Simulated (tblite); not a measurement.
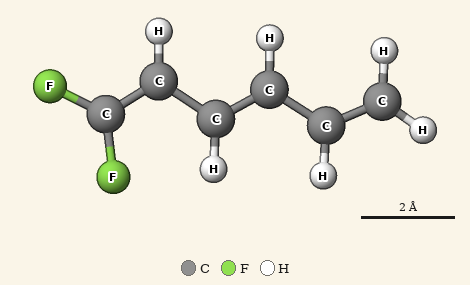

Figure 1. The structure as given in the input (ball-and-stick view, seen on its broad side).

**C$_{6}$H$_{6}$F$_{2}$: geometry relaxation (part 1 of 2)**

System: C$_{6}$H$_{6}$F$_{2}$.
Method: GFN2-xTB geometry optimisation, gas phase (tblite 0.8.0).

It belongs to a series of runs on one base structure; here: constitutional isomer.

### Input
```
{"job": {"kind": "relax", "xc": "GFN2-xTB", "basis": "xTB"}, "charge": 0, "multiplicity": 1}
C      1.083900     2.814200     0.104800
C      0.974700     1.519300    -0.120800
C     -0.027200     0.661200     0.483200
C     -0.035900    -0.622400     0.181700
C     -1.069500    -1.474800     0.803200
C     -1.015400    -2.773000     0.459000
F     -0.003700    -3.103400    -0.389300
F     -1.892000    -3.672400     0.946100
H      0.335900     3.243300     0.774300
H      1.852700     3.408000    -0.358200
H      1.711700     1.077600    -0.774300
H     -0.803800     1.065900     1.158100
H      0.710700    -1.055800    -0.471700
H     -1.822900    -1.088200     1.461900
```

The first line tells a small driver script what to run in tblite; the rest is the geometry in Å.

Machine: 1 CPU thread, shared host.

Launched with:
```bash
OMP_NUM_THREADS=1 python <driver script> task.json out
```

### What the program printed
```
step      E/eV     max force
  0    -687.79882    1.986
  1    -687.94832    1.712
  2    -688.07458    1.274
  3    -688.19204    0.759
  4    -688.21994    0.569
  5    -688.25252    0.441
  6    -688.26765    0.440
  7    -688.28327    0.397
  8    -688.29292    0.354
  9    -688.30049    0.234
 10    -688.30468    0.183
 11    -688.30745    0.168
 12    -688.31016    0.164
 13    -688.31360    0.162
 14    -688.31634    0.133
 15    -688.31793    0.080
 16    -688.31858    0.071
 17    -688.31896    0.063
 18    -688.31940    0.053
 19    -688.32002    0.073
 20    -688.32081    0.085
 21    -688.32166    0.095
 22    -688.32239    0.081
 23    -688.32296    0.055
 24    -688.32339    0.052
 25    -688.32371    0.045
 26    -688.32395    0.053
 27    -688.32417    0.047
 28    -688.32441    0.048
 29    -688.32462    0.044
 30    -688.32480    0.047
 31    -688.32501    0.051
 32    -688.32536    0.059
 33    -688.32595    0.074
 34    -688.32665    0.062
 35    -688.32709    0.038
 36    -688.32731    0.036
 37    -688.32746    0.032
 38    -688.32759    0.030
 39    -688.32769    0.023
 40    -688.32773    0.014
 41    -688.32774    0.007
```

### Trajectory as extended XYZ (Å, eV, eV/Å), 34 of the 42 frames kept, from step=0 to step=41
```
14
Properties=species:S:1:pos:R:3:forces:R:3 step=0 energy=-687.79882
C     1.0839    2.8142    0.1048   -0.6470   0.5390   0.5430
C     0.9747    1.5193   -0.1208    0.0400  -0.2910   0.1220
C    -0.0272    0.6612    0.4832    0.2180   1.4880  -0.0670
C    -0.0359   -0.6224    0.1817   -1.2430  -1.1440   0.8880
C    -1.0695   -1.4748    0.8032    1.1440  -0.6950  -1.1640
C    -1.0154   -2.7730    0.4590   -0.0190   1.4250   0.4240
F    -0.0037   -3.1034   -0.3893   -1.2680  -1.3830   0.6520
F    -1.8920   -3.6724    0.9461    1.0610  -0.1360  -0.8710
H     0.3359    3.2433    0.7743    0.5280   0.3660  -0.3020
H     1.8527    3.4080   -0.3582   -0.1860   0.1620   0.1810
H     1.7117    1.0776   -0.7743   -0.1330  -0.4200  -0.0450
H    -0.8038    1.0659    1.1581    0.7180   0.0040  -0.5060
H     0.7107   -1.0558   -0.4717   -0.2780   0.0330   0.1640
H    -1.8229   -1.0882    1.4619    0.0640   0.0540  -0.0180
14
Properties=species:S:1:pos:R:3:forces:R:3 step=1 energy=-687.94832
C     1.0746    2.8219    0.1126   -0.0350  -0.1630  -0.0710
C     0.9753    1.5152   -0.1191    0.1900   0.4530   0.1170
C    -0.0241    0.6825    0.4822    0.0440  -0.8190  -0.3920
C    -0.0536   -0.6387    0.1944   -0.0150   1.0680   0.4000
C    -1.0531   -1.4848    0.7866   -0.3060   1.1790   0.4200
C    -1.0156   -2.7526    0.4650    0.0620  -0.8950  -0.1860
F    -0.0218   -3.1231   -0.3800   -1.0290  -1.2760   0.4950
F    -1.8769   -3.6744    0.9337    0.9180  -0.0060  -0.7310
H     0.3435    3.2486    0.7700    0.1000   0.5470   0.0610
H     1.8501    3.4103   -0.3557   -0.2710   0.1150   0.2360
H     1.7098    1.0716   -0.7750   -0.1410  -0.3490  -0.0090
H    -0.7935    1.0660    1.1509    0.4080   0.2650  -0.2270
H     0.7068   -1.0553   -0.4693   -0.4450   0.0760   0.3120
H    -1.8220   -1.0875    1.4616    0.5210  -0.1960  -0.4250
14
Properties=species:S:1:pos:R:3:forces:R:3 step=2 energy=-688.07458
C     1.0686    2.8240    0.1162    0.2590  -0.1010  -0.2530
C     0.9785    1.5195   -0.1163    0.1710   0.1810  -0.0060
C    -0.0216    0.6829    0.4758    0.0430  -0.3570  -0.1950
C    -0.0645   -0.6325    0.2079    0.7220   0.7930  -0.3050
C    -1.0480   -1.4731    0.7829   -0.6460   0.0610   0.4720
C    -1.0149   -2.7539    0.4659    0.1120   0.0820  -0.0280
F    -0.0480   -3.1540   -0.3670   -0.4920  -1.1700   0.1120
F    -1.8541   -3.6756    0.9153    0.3490  -0.3620  -0.3640
H     0.3495    3.2599    0.7683   -0.1140   0.5730   0.2240
H     1.8444    3.4134   -0.3506   -0.2450   0.1130   0.2150
H     1.7066    1.0628   -0.7755   -0.1530  -0.2100   0.0490
H    -0.7813    1.0700    1.1432    0.2270   0.3680  -0.0830
H     0.6977   -1.0539   -0.4633   -0.5390   0.1060   0.4060
H    -1.8137   -1.0899    1.4551    0.3070  -0.0770  -0.2430
14
Properties=species:S:1:pos:R:3:forces:R:3 step=4 energy=-688.21994
C     1.0656    2.8289    0.1166    0.0360   0.1480   0.0290
C     0.9893    1.5264   -0.1148    0.0380   0.0770  -0.0710
C    -0.0144    0.6926    0.4640    0.0570   0.0110   0.0350
C    -0.0599   -0.6155    0.2155    0.0380   0.2370  -0.0340
C    -1.0515   -1.4622    0.7838    0.0850  -0.4220  -0.1260
C    -1.0099   -2.7451    0.4678   -0.0150  -0.0400  -0.0020
F    -0.0983   -3.2445   -0.3491    0.2220  -0.4510  -0.2670
F    -1.8162   -3.6977    0.8799   -0.3750  -0.3790   0.1980
H     0.3560    3.2977    0.7726    0.0150   0.2150   0.0300
H     1.8300    3.4254   -0.3367    0.0640   0.2470   0.0060
H     1.6963    1.0429   -0.7741    0.0140  -0.0330  -0.0030
H    -0.7558    1.0926    1.1298   -0.0440   0.4320   0.1090
H     0.6677   -1.0504   -0.4421    0.1200  -0.2080  -0.1330
H    -1.7995   -1.0916    1.4448   -0.2550   0.1660   0.2300
14
Properties=species:S:1:pos:R:3:forces:R:3 step=5 energy=-688.25252
C     1.0658    2.8343    0.1177    0.0310   0.2220   0.0500
C     0.9945    1.5308   -0.1177   -0.0770   0.1930   0.0440
C    -0.0101    0.6987    0.4625   -0.0880   0.2290   0.1890
C    -0.0562   -0.6066    0.2145   -0.2150  -0.1750   0.0710
C    -1.0487   -1.4643    0.7812   -0.0720  -0.4350  -0.0050
C    -1.0084   -2.7521    0.4660   -0.0600  -0.4060  -0.0590
F    -0.1035   -3.2866   -0.3545   -0.0240  -0.0340   0.0180
F    -1.8200   -3.7186    0.8775   -0.1270   0.1070   0.1180
H     0.3578    3.3166    0.7754    0.1100   0.0390  -0.0830
H     1.8287    3.4380   -0.3329    0.0490   0.1890   0.0040
H     1.6934    1.0363   -0.7734    0.1020   0.0190  -0.0600
H    -0.7509    1.1149    1.1305    0.0900   0.2700  -0.0280
H     0.6628   -1.0564   -0.4401    0.1980  -0.1590  -0.1810
H    -1.8058   -1.0857    1.4510    0.0820  -0.0570  -0.0800
14
Properties=species:S:1:pos:R:3:forces:R:3 step=6 energy=-688.26765
C     1.0670    2.8400    0.1185    0.0600   0.2020   0.0150
C     0.9954    1.5358   -0.1184   -0.0610   0.1400   0.0410
C    -0.0099    0.7054    0.4655   -0.0480  -0.1480   0.0490
C    -0.0569   -0.6063    0.2141   -0.2320  -0.0200   0.1370
C    -1.0497   -1.4714    0.7811    0.0030  -0.4340  -0.0710
C    -1.0087   -2.7632    0.4638   -0.0720  -0.1910  -0.0010
F    -0.1051   -3.3041   -0.3570   -0.0840   0.0400   0.0810
F    -1.8247   -3.7258    0.8792   -0.0910   0.1310   0.0970
H     0.3600    3.3252    0.7755    0.1040   0.0130  -0.0810
H     1.8291    3.4465   -0.3313    0.0410   0.1620   0.0040
H     1.6939    1.0342   -0.7740    0.0480   0.0960  -0.0050
H    -0.7477    1.1290    1.1307    0.0640   0.2240  -0.0110
H     0.6639   -1.0615   -0.4422    0.1030  -0.0540  -0.0880
H    -1.8071   -1.0842    1.4524    0.1660  -0.1610  -0.1660
14
Properties=species:S:1:pos:R:3:forces:R:3 step=7 energy=-688.28327
C     1.0699    2.8503    0.1194    0.0560  -0.0020  -0.0410
C     0.9960    1.5436   -0.1189   -0.0550   0.0890   0.0590
C    -0.0100    0.7091    0.4688   -0.0210  -0.2320  -0.0340
C    -0.0612   -0.6065    0.2155   -0.1050  -0.0580   0.0630
C    -1.0500   -1.4863    0.7793    0.0670  -0.1860  -0.0850
C    -1.0102   -2.7791    0.4613   -0.0740  -0.0350   0.0390
F    -0.1093   -3.3257   -0.3583   -0.0960   0.0600   0.0940
F    -1.8320   -3.7330    0.8828   -0.0880   0.0890   0.0870
H     0.3642    3.3364    0.7745    0.0620   0.0190  -0.0440
H     1.8301    3.4598   -0.3291    0.0540   0.1340  -0.0130
H     1.6945    1.0340   -0.7740   -0.0090   0.1850   0.0520
H    -0.7429    1.1504    1.1309    0.0720   0.1070  -0.0330
H     0.6653   -1.0674   -0.4447   -0.0630   0.1020   0.0680
H    -1.8052   -1.0861    1.4505    0.1990  -0.2710  -0.2120
14
Properties=species:S:1:pos:R:3:forces:R:3 step=9 energy=-688.30049
C     1.0762    2.8634    0.1183    0.0010  -0.1990  -0.0590
C     0.9936    1.5532   -0.1168   -0.0160   0.0430   0.0570
C    -0.0113    0.7065    0.4717    0.0090  -0.0240  -0.0580
C    -0.0690   -0.6117    0.2183    0.0960   0.0130  -0.0380
C    -1.0464   -1.5095    0.7731    0.1070   0.1280  -0.0700
C    -1.0157   -2.8009    0.4601   -0.0300   0.0560   0.0350
F    -0.1184   -3.3496   -0.3559   -0.0320  -0.0590   0.0150
F    -1.8466   -3.7383    0.8923   -0.1060  -0.0180   0.0770
H     0.3723    3.3512    0.7713    0.0040   0.0450   0.0100
H     1.8340    3.4821   -0.3272    0.0180   0.0060  -0.0130
H     1.6945    1.0449   -0.7708   -0.0060   0.1770   0.0390
H    -0.7326    1.1799    1.1286    0.0480  -0.0840  -0.0440
H     0.6629   -1.0681   -0.4433   -0.0890   0.1440   0.0910
H    -1.7941   -1.1036    1.4381   -0.0030  -0.2300  -0.0420
14
Properties=species:S:1:pos:R:3:forces:R:3 step=10 energy=-688.30468
C     1.0779    2.8633    0.1169   -0.0130   0.0820   0.0170
C     0.9921    1.5563   -0.1147    0.0140  -0.1590  -0.0180
C    -0.0118    0.7048    0.4713    0.0220   0.0680  -0.0400
C    -0.0700   -0.6131    0.2190    0.1110   0.0820  -0.0390
C    -1.0429   -1.5140    0.7695    0.0480   0.1260  -0.0250
C    -1.0181   -2.8052    0.4608   -0.0020  -0.0030   0.0030
F    -0.1221   -3.3559   -0.3542   -0.0210  -0.1000  -0.0040
F    -1.8525   -3.7388    0.8966   -0.0760   0.0090   0.0590
H     0.3750    3.3555    0.7702    0.0200   0.0210  -0.0080
H     1.8354    3.4880   -0.3271   -0.0300  -0.0790   0.0060
H     1.6945    1.0523   -0.7691    0.0130   0.1330   0.0150
H    -0.7284    1.1853    1.1267    0.0010  -0.1100  -0.0150
H     0.6605   -1.0648   -0.4411    0.0030   0.0850   0.0090
H    -1.7903   -1.1143    1.4330   -0.0890  -0.1550   0.0400
14
Properties=species:S:1:pos:R:3:forces:R:3 step=11 energy=-688.30745
C     1.0784    2.8644    0.1165   -0.0380  -0.0270   0.0160
C     0.9915    1.5550   -0.1138    0.0300   0.0570   0.0040
C    -0.0116    0.7047    0.4701    0.0220   0.1120  -0.0120
C    -0.0688   -0.6122    0.2189    0.0530   0.0440  -0.0160
C    -1.0402   -1.5142    0.7671    0.0060   0.0310  -0.0080
C    -1.0195   -2.8068    0.4614    0.0180   0.0060  -0.0100
F    -0.1246   -3.3601   -0.3530   -0.0240  -0.1150  -0.0060
F    -1.8567   -3.7383    0.8998   -0.0440   0.0480   0.0430
H     0.3768    3.3577    0.7694    0.0020   0.0270   0.0060
H     1.8357    3.4893   -0.3269   -0.0190  -0.0860  -0.0040
H     1.6948    1.0588   -0.7680    0.0640   0.0580  -0.0380
H    -0.7263    1.1855    1.1253   -0.0360  -0.0940   0.0130
H     0.6594   -1.0613   -0.4397    0.0830   0.0320  -0.0620
H    -1.7897   -1.1230    1.4308   -0.1180  -0.0940   0.0740
14
Properties=species:S:1:pos:R:3:forces:R:3 step=12 energy=-688.31016
C     1.0781    2.8642    0.1163   -0.0370   0.0400   0.0380
C     0.9917    1.5555   -0.1128    0.0420   0.0900  -0.0160
C    -0.0110    0.7062    0.4687    0.0130   0.0730   0.0100
C    -0.0666   -0.6103    0.2186   -0.0050   0.0140   0.0040
C    -1.0377   -1.5134    0.7649   -0.0400  -0.0470   0.0180
C    -1.0203   -2.8075    0.4619    0.0290  -0.0060  -0.0220
F    -0.1273   -3.3659   -0.3521   -0.0370  -0.1030   0.0070
F    -1.8607   -3.7369    0.9032   -0.0050   0.0990   0.0240
H     0.3782    3.3601    0.7689   -0.0090   0.0220   0.0110
H     1.8354    3.4885   -0.3270   -0.0080  -0.0800  -0.0120
H     1.6963    1.0653   -0.7678    0.0850   0.0090  -0.0610
H    -0.7253    1.1835    1.1244   -0.0650  -0.0580   0.0380
H     0.6600   -1.0576   -0.4397    0.1290  -0.0050  -0.1010
H    -1.7915   -1.1322    1.4304   -0.0930  -0.0490   0.0630
14
Properties=species:S:1:pos:R:3:forces:R:3 step=14 energy=-688.31634
C     1.0764    2.8693    0.1180   -0.0070   0.0640   0.0320
C     0.9945    1.5616   -0.1119    0.0070   0.0780  -0.0240
C    -0.0088    0.7120    0.4659   -0.0040  -0.0740   0.0330
C    -0.0618   -0.6058    0.2176   -0.0610  -0.0600  -0.0010
C    -1.0334   -1.5162    0.7599   -0.0400  -0.0860   0.0270
C    -1.0209   -2.8126    0.4613    0.0300   0.0030  -0.0230
F    -0.1378   -3.3916   -0.3491   -0.0420  -0.0510   0.0220
F    -1.8732   -3.7285    0.9141    0.0370   0.1280  -0.0030
H     0.3814    3.3704    0.7689   -0.0540   0.0250   0.0430
H     1.8355    3.4857   -0.3277    0.0470   0.0020  -0.0350
H     1.7046    1.0835   -0.7702    0.0550  -0.0410  -0.0430
H    -0.7255    1.1798    1.1245   -0.0620  -0.0060   0.0380
H     0.6675   -1.0480   -0.4443    0.0740  -0.0160  -0.0540
H    -1.7993   -1.1604    1.4309    0.0190   0.0350  -0.0100
14
Properties=species:S:1:pos:R:3:forces:R:3 step=15 energy=-688.31793
C     1.0760    2.8730    0.1192    0.0040   0.0330   0.0150
C     0.9956    1.5652   -0.1123   -0.0200   0.0190  -0.0100
C    -0.0081    0.7127    0.4659    0.0000  -0.0770   0.0220
C    -0.0615   -0.6059    0.2170   -0.0290  -0.0460  -0.0190
C    -1.0328   -1.5192    0.7588    0.0030  -0.0270   0.0060
C    -1.0205   -2.8151    0.4604    0.0190   0.0070  -0.0130
F    -0.1423   -3.4023   -0.3479   -0.0220  -0.0360   0.0090
F    -1.8769   -3.7237    0.9179    0.0110   0.0790   0.0070
H     0.3814    3.3751    0.7699   -0.0480   0.0190   0.0370
H     1.8366    3.4857   -0.3286    0.0420   0.0230  -0.0270
H     1.7084    1.0886   -0.7717    0.0090  -0.0210  -0.0050
H    -0.7266    1.1797    1.1253   -0.0280  -0.0190   0.0100
H     0.6713   -1.0454   -0.4468    0.0140  -0.0050  -0.0060
H    -1.8013   -1.1688    1.4307    0.0450   0.0500  -0.0270
14
Properties=species:S:1:pos:R:3:forces:R:3 step=16 energy=-688.31858
C     1.0759    2.8750    0.1200    0.0030   0.0070   0.0050
C     0.9956    1.5669   -0.1126   -0.0290  -0.0100   0.0030
C    -0.0079    0.7118    0.4664    0.0050  -0.0410   0.0100
C    -0.0619   -0.6069    0.2163    0.0050  -0.0180  -0.0260
C    -1.0325   -1.5208    0.7585    0.0280   0.0130  -0.0100
C    -1.0200   -2.8161    0.4598    0.0090   0.0060  -0.0060
F    -0.1442   -3.4071   -0.3473   -0.0060  -0.0310  -0.0030
F    -1.8781   -3.7207    0.9194   -0.0160   0.0360   0.0190
H     0.3805    3.3772    0.7709   -0.0250   0.0090   0.0190
H     1.8378    3.4862   -0.3294    0.0190   0.0190  -0.0100
H     1.7098    1.0899   -0.7723   -0.0210   0.0000   0.0200
H    -0.7275    1.1795    1.1258   -0.0050  -0.0350  -0.0080
H     0.6729   -1.0447   -0.4478   -0.0110  -0.0030   0.0120
H    -1.8012   -1.1706    1.4303    0.0440   0.0500  -0.0260
14
Properties=species:S:1:pos:R:3:forces:R:3 step=17 energy=-688.31896
C     1.0759    2.8760    0.1205   -0.0020  -0.0070   0.0010
C     0.9950    1.5676   -0.1128   -0.0240  -0.0150   0.0120
C    -0.0077    0.7105    0.4669    0.0080  -0.0030  -0.0010
C    -0.0621   -0.6079    0.2156    0.0260   0.0040  -0.0240
C    -1.0319   -1.5214    0.7583    0.0340   0.0260  -0.0180
C    -1.0195   -2.8163    0.4594    0.0010   0.0000   0.0000
F    -0.1451   -3.4095   -0.3471    0.0010  -0.0270  -0.0070
F    -1.8788   -3.7184    0.9203   -0.0300   0.0110   0.0250
H     0.3796    3.3781    0.7718   -0.0030   0.0000   0.0000
H     1.8388    3.4867   -0.3300   -0.0060   0.0060   0.0060
H     1.7101    1.0903   -0.7723   -0.0350   0.0110   0.0300
H    -0.7281    1.1785    1.1259    0.0040  -0.0430  -0.0130
H     0.6735   -1.0446   -0.4481   -0.0130  -0.0080   0.0090
H    -1.8003   -1.1700    1.4296    0.0380   0.0450  -0.0210
14
Properties=species:S:1:pos:R:3:forces:R:3 step=19 energy=-688.32002
C     1.0752    2.8779    0.1220   -0.0160  -0.0170  -0.0020
C     0.9922    1.5690   -0.1120    0.0080   0.0060   0.0250
C    -0.0067    0.7075    0.4678    0.0000   0.0610  -0.0230
C    -0.0606   -0.6095    0.2121    0.0530   0.0330  -0.0050
C    -1.0282   -1.5214    0.7563    0.0230   0.0100  -0.0270
C    -1.0182   -2.8163    0.4585   -0.0210  -0.0160   0.0140
F    -0.1481   -3.4179   -0.3467   -0.0080  -0.0040   0.0050
F    -1.8825   -3.7106    0.9247   -0.0350  -0.0230   0.0230
H     0.3771    3.3803    0.7738    0.0390  -0.0140  -0.0320
H     1.8402    3.4873   -0.3309   -0.0580  -0.0210   0.0390
H     1.7087    1.0922   -0.7704   -0.0340   0.0130   0.0220
H    -0.7300    1.1718    1.1255    0.0010  -0.0320   0.0020
H     0.6754   -1.0449   -0.4494    0.0220  -0.0280  -0.0310
H    -1.7952   -1.1660    1.4263    0.0250   0.0310  -0.0110
14
Properties=species:S:1:pos:R:3:forces:R:3 step=20 energy=-688.32081
C     1.0742    2.8793    0.1234   -0.0220  -0.0110   0.0000
C     0.9901    1.5705   -0.1106    0.0290   0.0190   0.0260
C    -0.0057    0.7062    0.4679   -0.0130   0.0640  -0.0300
C    -0.0578   -0.6100    0.2090    0.0550   0.0270   0.0060
C    -1.0242   -1.5211    0.7537    0.0080  -0.0090  -0.0280
C    -1.0176   -2.8167    0.4581   -0.0340  -0.0180   0.0230
F    -0.1513   -3.4258   -0.3459   -0.0220   0.0150   0.0210
F    -1.8868   -3.7043    0.9293   -0.0220  -0.0300   0.0130
H     0.3760    3.3822    0.7748    0.0440  -0.0110  -0.0330
H     1.8400    3.4873   -0.3307   -0.0680  -0.0230   0.0460
H     1.7069    1.0948   -0.7682   -0.0140   0.0010   0.0020
H    -0.7317    1.1651    1.1253   -0.0090  -0.0110   0.0180
H     0.6777   -1.0455   -0.4512    0.0490  -0.0330  -0.0550
H    -1.7903   -1.1624    1.4231    0.0200   0.0200  -0.0080
14
Properties=species:S:1:pos:R:3:forces:R:3 step=21 energy=-688.32166
C     1.0727    2.8809    0.1248   -0.0230  -0.0020   0.0020
C     0.9882    1.5726   -0.1087    0.0380   0.0180   0.0180
C    -0.0049    0.7057    0.4673   -0.0250   0.0350  -0.0290
C    -0.0535   -0.6101    0.2055    0.0470   0.0040   0.0100
C    -1.0195   -1.5210    0.7502   -0.0050  -0.0220  -0.0220
C    -1.0177   -2.8177    0.4580   -0.0410  -0.0100   0.0290
F    -0.1556   -3.4351   -0.3447   -0.0360   0.0300   0.0350
F    -1.8923   -3.6978    0.9348   -0.0060  -0.0310   0.0010
H     0.3755    3.3845    0.7755    0.0260   0.0010  -0.0160
H     1.8387    3.4872   -0.3297   -0.0540  -0.0080   0.0390
H     1.7046    1.0978   -0.7657    0.0130  -0.0130  -0.0220
H    -0.7336    1.1577    1.1254   -0.0160   0.0120   0.0290
H     0.6810   -1.0466   -0.4543    0.0650  -0.0230  -0.0660
H    -1.7843   -1.1585    1.4193    0.0170   0.0090  -0.0070
```

Time and hardware: the GFN2-xTB geometry optimisation behind this (14 atoms in its input) needed 0.11 s of wall time on one thread of AMD EPYC 9R45, with a peak memory of 0.18 GiB. The machine was shared, so the time is rough.
